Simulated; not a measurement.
**Molecular dynamics of C$_{2}$H$_{8}$Si$_{2}$ (part 1 of 4)**

The run: molecular dynamics of C$_{2}$H$_{8}$Si$_{2}$. Method and program: RKS B3LYP/STO-3G.

It belongs to a series of runs on one base structure; here: dynamics from the start. Figures and captions count atoms from 1; the log counts them from 0 in places.

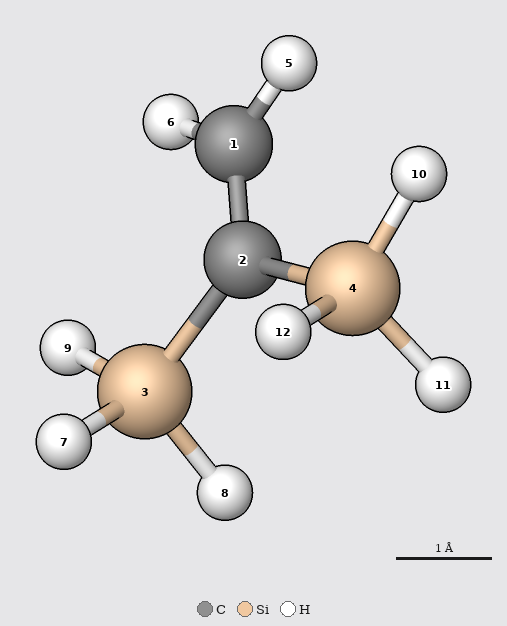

The input geometry (ball-and-stick view, seen at a tilt; atoms are numbered from 1 in the order of the input). Bond lengths as drawn: C–C 1.34 Å, C–H 1.10 Å, C–Si 1.87 Å and H–Si 1.44 to 1.45 Å.

Input:
```yaml
crystal:
  periodic: [false, false, false]
  atoms:
    - { symbol: C, position_ang: [-0.401364, 1.600898, -0.042535] }
    - { symbol: C, position_ang: [-0.071412, 0.301321, -0.005864] }
    - { symbol: Si, position_ang: [-0.366101, -0.692789, 1.553262] }
    - { symbol: Si, position_ang: [0.682715, -0.513209, -1.513792] }
    - { symbol: H, position_ang: [-0.251018, 2.233175, -0.930593] }
    - { symbol: H, position_ang: [-0.846887, 2.131097, 0.812715] }
    - { symbol: H, position_ang: [0.882898, -1.231362, 2.044173] }
    - { symbol: H, position_ang: [-1.248005, -1.804659, 1.275774] }
    - { symbol: H, position_ang: [-0.958284, 0.137655, 2.576057] }
    - { symbol: H, position_ang: [0.799905, 0.437833, -2.594628] }
    - { symbol: H, position_ang: [-0.13958, -1.621887, -1.944635] }
    - { symbol: H, position_ang: [1.994031, -1.033173, -1.195734] }
basis:
  gaussian: { orbitals: STO-3G }
hamiltonian:
  xc: b3lyp
md:
  timestep: 0.5
  n_steps: 600
  ensemble: nve
  temperature: 400.0
  initial_velocities: maxwell_boltzmann
  seed: 768410
scf:
  lower_state_search: "off"
```

Machine: 1 thread of Arm Neoverse V1, 24 GiB of memory available, shared host.

Launch command:
```bash
dft run input.yaml --threads 1 --pin off --max-ram 2048MiB --backend cpu --events-out ev --progress --plain --runs-dir out
```

Output:
```
Engine: dft, aarch64-unknown-linux-gnu
Functional definition: B3LYP
  parameter a0 = 0.2
  parameter ax = 0.72
  parameter ac = 0.81
  exchange = (1 - a0 - ax)*slater_x + ax*b88_x + a0*exact_x
  correlation = (1 - ac)*vwn_rpa_c + ac*lyp_c
these checks for a lower state are left out or cut short: stability, starts, cluster_reference, orbital_swaps, neighbouring_geometries, increment
489 factors; integrals over basis functions are off by at most 1.6e-5 eV
mean field evaluation 1: about -17749.8970 eV, gradient 1.9e1 eV
mean field evaluation 2: about -17750.6249 eV, gradient 1.2e1 eV
mean field evaluation 4: about -17751.1499 eV, gradient 9.2e-1 eV
mean field evaluation 8: about -17751.0876 eV, gradient 1.0e-3 eV
mean field -17751.08756284 eV, -652.3404358152 hartree, gradient 5.1e-6 eV, S^2 0.000000; 0 other end points of the search recorded, 0 dependent functions left out
the calculation of the forces begins
reference -17751.08775935 eV, -652.3404430367 hartree; 24, 24 occupied and 12, 12 virtual orbitals, 489 factors
md step     0: t =     0.00 fs  T =   400.0 K  F+E_penalty+E_count = -17751.08756284 eV  E_kin = 0.517040 eV  conserved = -17750.57052285 eV  (11 SCF iters)
these checks for a lower state are left out or cut short: stability, starts, cluster_reference, orbital_swaps, neighbouring_geometries, increment
489 factors; integrals over basis functions are off by at most 1.5e-5 eV
mean field evaluation 16: about -17751.0758 eV, gradient 1.1e-1 eV
mean field -17751.07586938 eV, -652.3400060883 hartree, gradient 1.2e-6 eV, S^2 0.000000; 0 other end points of the search recorded, 0 dependent functions left out
the calculation of the forces begins
reference -17751.07606604 eV, -652.3400133155 hartree; 24, 24 occupied and 12, 12 virtual orbitals, 489 factors
md step     1: t =     0.50 fs  T =   391.1 K  F+E_penalty+E_count = -17751.07586938 eV  E_kin = 0.505491 eV  conserved = -17750.57037844 eV  (18 SCF iters)
[... from here on the SCF iterations and repeated set-up lines of each step are left out, up to the last step ...]
md step     2: t =     1.00 fs  T =   366.1 K  F+E_penalty+E_count = -17751.04319396 eV  E_kin = 0.473224 eV  conserved = -17750.56996986 eV  (17 SCF iters)
md step     3: t =     1.50 fs  T =   330.0 K  F+E_penalty+E_count = -17750.99598358 eV  E_kin = 0.426560 eV  conserved = -17750.56942358 eV  (17 SCF iters)
md step     4: t =     2.00 fs  T =   289.3 K  F+E_penalty+E_count = -17750.94285828 eV  E_kin = 0.373963 eV  conserved = -17750.56889564 eV  (17 SCF iters)
md step     5: t =     2.50 fs  T =   250.4 K  F+E_penalty+E_count = -17750.89217159 eV  E_kin = 0.323653 eV  conserved = -17750.56851839 eV  (17 SCF iters)
md step     6: t =     3.00 fs  T =   217.8 K  F+E_penalty+E_count = -17750.84993418 eV  E_kin = 0.281576 eV  conserved = -17750.56835771 eV  (12 SCF iters)
md step     7: t =     3.50 fs  T =   193.7 K  F+E_penalty+E_count = -17750.81876269 eV  E_kin = 0.250361 eV  conserved = -17750.56840128 eV  (12 SCF iters)
md step     8: t =     4.00 fs  T =   177.5 K  F+E_penalty+E_count = -17750.79804230 eV  E_kin = 0.229462 eV  conserved = -17750.56858060 eV  (12 SCF iters)
md step     9: t =     4.50 fs  T =   167.2 K  F+E_penalty+E_count = -17750.78498066 eV  E_kin = 0.216171 eV  conserved = -17750.56880921 eV  (12 SCF iters)
md step    10: t =     5.00 fs  T =   160.1 K  F+E_penalty+E_count = -17750.77597670 eV  E_kin = 0.206963 eV  conserved = -17750.56901356 eV  (17 SCF iters)
md step    11: t =     5.50 fs  T =   153.7 K  F+E_penalty+E_count = -17750.76780764 eV  E_kin = 0.198659 eV  conserved = -17750.56914845 eV  (17 SCF iters)
md step    12: t =     6.00 fs  T =   146.4 K  F+E_penalty+E_count = -17750.75837351 eV  E_kin = 0.189175 eV  conserved = -17750.56919838 eV  (17 SCF iters)
md step    13: t =     6.50 fs  T =   137.5 K  F+E_penalty+E_count = -17750.74696289 eV  E_kin = 0.177794 eV  conserved = -17750.56916889 eV  (18 SCF iters)
md step    14: t =     7.00 fs  T =   127.7 K  F+E_penalty+E_count = -17750.73415945 eV  E_kin = 0.165082 eV  conserved = -17750.56907717 eV  (18 SCF iters)
md step    15: t =     7.50 fs  T =   118.1 K  F+E_penalty+E_count = -17750.72156873 eV  E_kin = 0.152630 eV  conserved = -17750.56893858 eV  (18 SCF iters)
md step    16: t =     8.00 fs  T =   110.4 K  F+E_penalty+E_count = -17750.71153490 eV  E_kin = 0.142766 eV  conserved = -17750.56876900 eV  (18 SCF iters)
md step    17: t =     8.50 fs  T =   107.0 K  F+E_penalty+E_count = -17750.70685189 eV  E_kin = 0.138260 eV  conserved = -17750.56859222 eV  (13 SCF iters)
md step    18: t =     9.00 fs  T =   109.8 K  F+E_penalty+E_count = -17750.71035098 eV  E_kin = 0.141901 eV  conserved = -17750.56845005 eV  (13 SCF iters)
md step    19: t =     9.50 fs  T =   120.6 K  F+E_penalty+E_count = -17750.72425752 eV  E_kin = 0.155864 eV  conserved = -17750.56839308 eV  (13 SCF iters)
md step    20: t =    10.00 fs  T =   140.0 K  F+E_penalty+E_count = -17750.74943452 eV  E_kin = 0.180975 eV  conserved = -17750.56845941 eV  (13 SCF iters)
md step    21: t =    10.50 fs  T =   167.2 K  F+E_penalty+E_count = -17750.78481646 eV  E_kin = 0.216161 eV  conserved = -17750.56865587 eV  (12 SCF iters)
md step    22: t =    11.00 fs  T =   199.9 K  F+E_penalty+E_count = -17750.82730425 eV  E_kin = 0.258350 eV  conserved = -17750.56895420 eV  (18 SCF iters)
md step    23: t =    11.50 fs  T =   234.3 K  F+E_penalty+E_count = -17750.87217536 eV  E_kin = 0.302871 eV  conserved = -17750.56930405 eV  (17 SCF iters)
md step    24: t =    12.00 fs  T =   266.3 K  F+E_penalty+E_count = -17750.91386064 eV  E_kin = 0.344218 eV  conserved = -17750.56964299 eV  (18 SCF iters)
md step    25: t =    12.50 fs  T =   291.7 K  F+E_penalty+E_count = -17750.94692404 eV  E_kin = 0.377018 eV  conserved = -17750.56990585 eV  (18 SCF iters)
md step    26: t =    13.00 fs  T =   307.2 K  F+E_penalty+E_count = -17750.96710495 eV  E_kin = 0.397071 eV  conserved = -17750.57003425 eV  (18 SCF iters)
md step    27: t =    13.50 fs  T =   311.2 K  F+E_penalty+E_count = -17750.97225593 eV  E_kin = 0.402264 eV  conserved = -17750.56999183 eV  (18 SCF iters)
md step    28: t =    14.00 fs  T =   304.2 K  F+E_penalty+E_count = -17750.96293373 eV  E_kin = 0.393156 eV  conserved = -17750.56977823 eV  (18 SCF iters)
md step    29: t =    14.50 fs  T =   288.6 K  F+E_penalty+E_count = -17750.94242199 eV  E_kin = 0.372989 eV  conserved = -17750.56943348 eV  (18 SCF iters)
md step    30: t =    15.00 fs  T =   268.5 K  F+E_penalty+E_count = -17750.91610751 eV  E_kin = 0.347076 eV  conserved = -17750.56903140 eV  (19 SCF iters)
md step    31: t =    15.50 fs  T =   248.8 K  F+E_penalty+E_count = -17750.89030804 eV  E_kin = 0.321643 eV  conserved = -17750.56866506 eV  (19 SCF iters)
md step    32: t =    16.00 fs  T =   233.9 K  F+E_penalty+E_count = -17750.87078175 eV  E_kin = 0.302353 eV  conserved = -17750.56842845 eV  (18 SCF iters)
md step    33: t =    16.50 fs  T =   226.6 K  F+E_penalty+E_count = -17750.86123427 eV  E_kin = 0.292842 eV  conserved = -17750.56839187 eV  (12 SCF iters)
md step    34: t =    17.00 fs  T =   227.2 K  F+E_penalty+E_count = -17750.86220865 eV  E_kin = 0.293630 eV  conserved = -17750.56857850 eV  (12 SCF iters)
md step    35: t =    17.50 fs  T =   233.5 K  F+E_penalty+E_count = -17750.87073137 eV  E_kin = 0.301781 eV  conserved = -17750.56895024 eV  (18 SCF iters)
md step    36: t =    18.00 fs  T =   241.0 K  F+E_penalty+E_count = -17750.88093505 eV  E_kin = 0.311524 eV  conserved = -17750.56941072 eV  (18 SCF iters)
md step    37: t =    18.50 fs  T =   244.3 K  F+E_penalty+E_count = -17750.88559689 eV  E_kin = 0.315769 eV  conserved = -17750.56982813 eV  (18 SCF iters)
md step    38: t =    19.00 fs  T =   238.4 K  F+E_penalty+E_count = -17750.87822848 eV  E_kin = 0.308158 eV  conserved = -17750.57007037 eV  (18 SCF iters)
md step    39: t =    19.50 fs  T =   220.6 K  F+E_penalty+E_count = -17750.85515524 eV  E_kin = 0.285112 eV  conserved = -17750.57004281 eV  (18 SCF iters)
md step    40: t =    20.00 fs  T =   191.3 K  F+E_penalty+E_count = -17750.81697367 eV  E_kin = 0.247250 eV  conserved = -17750.56972405 eV  (18 SCF iters)
md step    41: t =    20.50 fs  T =   154.5 K  F+E_penalty+E_count = -17750.76885034 eV  E_kin = 0.199668 eV  conserved = -17750.56918235 eV  (18 SCF iters)
md step    42: t =    21.00 fs  T =   116.7 K  F+E_penalty+E_count = -17750.71939819 eV  E_kin = 0.150831 eV  conserved = -17750.56856769 eV  (18 SCF iters)
md step    43: t =    21.50 fs  T =    85.3 K  F+E_penalty+E_count = -17750.67830902 eV  E_kin = 0.110243 eV  conserved = -17750.56806572 eV  (13 SCF iters)
md step    44: t =    22.00 fs  T =    66.3 K  F+E_penalty+E_count = -17750.65347090 eV  E_kin = 0.085643 eV  conserved = -17750.56782753 eV  (13 SCF iters)
md step    45: t =    22.50 fs  T =    62.4 K  F+E_penalty+E_count = -17750.64863354 eV  E_kin = 0.080723 eV  conserved = -17750.56791102 eV  (13 SCF iters)
md step    46: t =    23.00 fs  T =    72.9 K  F+E_penalty+E_count = -17750.66251949 eV  E_kin = 0.094258 eV  conserved = -17750.56826104 eV  (13 SCF iters)
md step    47: t =    23.50 fs  T =    93.6 K  F+E_penalty+E_count = -17750.68967038 eV  E_kin = 0.120931 eV  conserved = -17750.56873979 eV  (13 SCF iters)
md step    48: t =    24.00 fs  T =   118.7 K  F+E_penalty+E_count = -17750.72257728 eV  E_kin = 0.153392 eV  conserved = -17750.56918552 eV  (13 SCF iters)
md step    49: t =    24.50 fs  T =   142.9 K  F+E_penalty+E_count = -17750.75418869 eV  E_kin = 0.184715 eV  conserved = -17750.56947411 eV  (19 SCF iters)
md step    50: t =    25.00 fs  T =   162.7 K  F+E_penalty+E_count = -17750.77985597 eV  E_kin = 0.210300 eV  conserved = -17750.56955607 eV  (19 SCF iters)
md step    51: t =    25.50 fs  T =   176.9 K  F+E_penalty+E_count = -17750.79812528 eV  E_kin = 0.228663 eV  conserved = -17750.56946242 eV  (18 SCF iters)
md step    52: t =    26.00 fs  T =   186.5 K  F+E_penalty+E_count = -17750.81029578 eV  E_kin = 0.241020 eV  conserved = -17750.56927601 eV  (18 SCF iters)
md step    53: t =    26.50 fs  T =   193.5 K  F+E_penalty+E_count = -17750.81916391 eV  E_kin = 0.250076 eV  conserved = -17750.56908825 eV  (18 SCF iters)
md step    54: t =    27.00 fs  T =   200.1 K  F+E_penalty+E_count = -17750.82762218 eV  E_kin = 0.258662 eV  conserved = -17750.56895974 eV  (18 SCF iters)
md step    55: t =    27.50 fs  T =   208.0 K  F+E_penalty+E_count = -17750.83770773 eV  E_kin = 0.268802 eV  conserved = -17750.56890545 eV  (12 SCF iters)
md step    56: t =    28.00 fs  T =   217.7 K  F+E_penalty+E_count = -17750.85034358 eV  E_kin = 0.281439 eV  conserved = -17750.56890411 eV  (12 SCF iters)
md step    57: t =    28.50 fs  T =   229.5 K  F+E_penalty+E_count = -17750.86563242 eV  E_kin = 0.296709 eV  conserved = -17750.56892341 eV  (12 SCF iters)
md step    58: t =    29.00 fs  T =   243.2 K  F+E_penalty+E_count = -17750.88333034 eV  E_kin = 0.314386 eV  conserved = -17750.56894436 eV  (12 SCF iters)
md step    59: t =    29.50 fs  T =   258.5 K  F+E_penalty+E_count = -17750.90312397 eV  E_kin = 0.334149 eV  conserved = -17750.56897501 eV  (12 SCF iters)
md step    60: t =    30.00 fs  T =   275.0 K  F+E_penalty+E_count = -17750.92449073 eV  E_kin = 0.355440 eV  conserved = -17750.56905061 eV  (18 SCF iters)
md step    61: t =    30.50 fs  T =   291.6 K  F+E_penalty+E_count = -17750.94616604 eV  E_kin = 0.376954 eV  conserved = -17750.56921200 eV  (18 SCF iters)
md step    62: t =    31.00 fs  T =   306.4 K  F+E_penalty+E_count = -17750.96554099 eV  E_kin = 0.396068 eV  conserved = -17750.56947276 eV  (18 SCF iters)
md step    63: t =    31.50 fs  T =   316.2 K  F+E_penalty+E_count = -17750.97849868 eV  E_kin = 0.408709 eV  conserved = -17750.56979008 eV  (18 SCF iters)
md step    64: t =    32.00 fs  T =   317.2 K  F+E_penalty+E_count = -17750.98011035 eV  E_kin = 0.410046 eV  conserved = -17750.57006415 eV  (18 SCF iters)
md step    65: t =    32.50 fs  T =   306.4 K  F+E_penalty+E_count = -17750.96618106 eV  E_kin = 0.396006 eV  conserved = -17750.57017506 eV  (18 SCF iters)
md step    66: t =    33.00 fs  T =   282.4 K  F+E_penalty+E_count = -17750.93508953 eV  E_kin = 0.365052 eV  conserved = -17750.57003760 eV  (18 SCF iters)
md step    67: t =    33.50 fs  T =   247.1 K  F+E_penalty+E_count = -17750.88908138 eV  E_kin = 0.319434 eV  conserved = -17750.56964721 eV  (18 SCF iters)
md step    68: t =    34.00 fs  T =   205.2 K  F+E_penalty+E_count = -17750.83432288 eV  E_kin = 0.265231 eV  conserved = -17750.56909206 eV  (18 SCF iters)
md step    69: t =    34.50 fs  T =   163.2 K  F+E_penalty+E_count = -17750.77952666 eV  E_kin = 0.211000 eV  conserved = -17750.56852667 eV  (18 SCF iters)
md step    70: t =    35.00 fs  T =   128.0 K  F+E_penalty+E_count = -17750.73355398 eV  E_kin = 0.165437 eV  conserved = -17750.56811707 eV  (12 SCF iters)
md step    71: t =    35.50 fs  T =   104.3 K  F+E_penalty+E_count = -17750.70283734 eV  E_kin = 0.134858 eV  conserved = -17750.56797897 eV  (12 SCF iters)
md step    72: t =    36.00 fs  T =    94.0 K  F+E_penalty+E_count = -17750.68957566 eV  E_kin = 0.121441 eV  conserved = -17750.56813450 eV  (13 SCF iters)
md step    73: t =    36.50 fs  T =    95.1 K  F+E_penalty+E_count = -17750.69136916 eV  E_kin = 0.122862 eV  conserved = -17750.56850682 eV  (13 SCF iters)
md step    74: t =    37.00 fs  T =   103.2 K  F+E_penalty+E_count = -17750.70238806 eV  E_kin = 0.133434 eV  conserved = -17750.56895425 eV  (13 SCF iters)
md step    75: t =    37.50 fs  T =   113.1 K  F+E_penalty+E_count = -17750.71557148 eV  E_kin = 0.146248 eV  conserved = -17750.56932376 eV  (13 SCF iters)
md step    76: t =    38.00 fs  T =   120.3 K  F+E_penalty+E_count = -17750.72502598 eV  E_kin = 0.155524 eV  conserved = -17750.56950197 eV  (18 SCF iters)
md step    77: t =    38.50 fs  T =   122.5 K  F+E_penalty+E_count = -17750.72783035 eV  E_kin = 0.158385 eV  conserved = -17750.56944498 eV  (18 SCF iters)
md step    78: t =    39.00 fs  T =   120.4 K  F+E_penalty+E_count = -17750.72475894 eV  E_kin = 0.155574 eV  conserved = -17750.56918493 eV  (18 SCF iters)
md step    79: t =    39.50 fs  T =   116.8 K  F+E_penalty+E_count = -17750.71979994 eV  E_kin = 0.150984 eV  conserved = -17750.56881638 eV  (18 SCF iters)
md step    80: t =    40.00 fs  T =   116.2 K  F+E_penalty+E_count = -17750.71866883 eV  E_kin = 0.150201 eV  conserved = -17750.56846823 eV  (13 SCF iters)
md step    81: t =    40.50 fs  T =   122.6 K  F+E_penalty+E_count = -17750.72678364 eV  E_kin = 0.158522 eV  conserved = -17750.56826169 eV  (12 SCF iters)
md step    82: t =    41.00 fs  T =   138.6 K  F+E_penalty+E_count = -17750.74736999 eV  E_kin = 0.179104 eV  conserved = -17750.56826588 eV  (12 SCF iters)
md step    83: t =    41.50 fs  T =   163.9 K  F+E_penalty+E_count = -17750.78036610 eV  E_kin = 0.211890 eV  conserved = -17750.56847606 eV  (12 SCF iters)
md step    84: t =    42.00 fs  T =   196.2 K  F+E_penalty+E_count = -17750.82247992 eV  E_kin = 0.253658 eV  conserved = -17750.56882153 eV  (12 SCF iters)
md step    85: t =    42.50 fs  T =   231.4 K  F+E_penalty+E_count = -17750.86826680 eV  E_kin = 0.299065 eV  conserved = -17750.56920190 eV  (13 SCF iters)
md step    86: t =    43.00 fs  T =   264.7 K  F+E_penalty+E_count = -17750.91169841 eV  E_kin = 0.342174 eV  conserved = -17750.56952444 eV  (17 SCF iters)
md step    87: t =    43.50 fs  T =   292.4 K  F+E_penalty+E_count = -17750.94763134 eV  E_kin = 0.377902 eV  conserved = -17750.56972908 eV  (17 SCF iters)
md step    88: t =    44.00 fs  T =   311.8 K  F+E_penalty+E_count = -17750.97277008 eV  E_kin = 0.402974 eV  conserved = -17750.56979634 eV  (17 SCF iters)
md step    89: t =    44.50 fs  T =   322.0 K  F+E_penalty+E_count = -17750.98598422 eV  E_kin = 0.416241 eV  conserved = -17750.56974281 eV  (17 SCF iters)
md step    90: t =    45.00 fs  T =   323.7 K  F+E_penalty+E_count = -17750.98805128 eV  E_kin = 0.418444 eV  conserved = -17750.56960736 eV  (17 SCF iters)
md step    91: t =    45.50 fs  T =   318.4 K  F+E_penalty+E_count = -17750.98103666 eV  E_kin = 0.411601 eV  conserved = -17750.56943578 eV  (17 SCF iters)
```

The B3LYP/STO-3G dynamics run behind this (12 atoms in its input) needed 17 min of wall time on one thread of Arm Neoverse V1. The machine was shared with other jobs. The program was a development build.
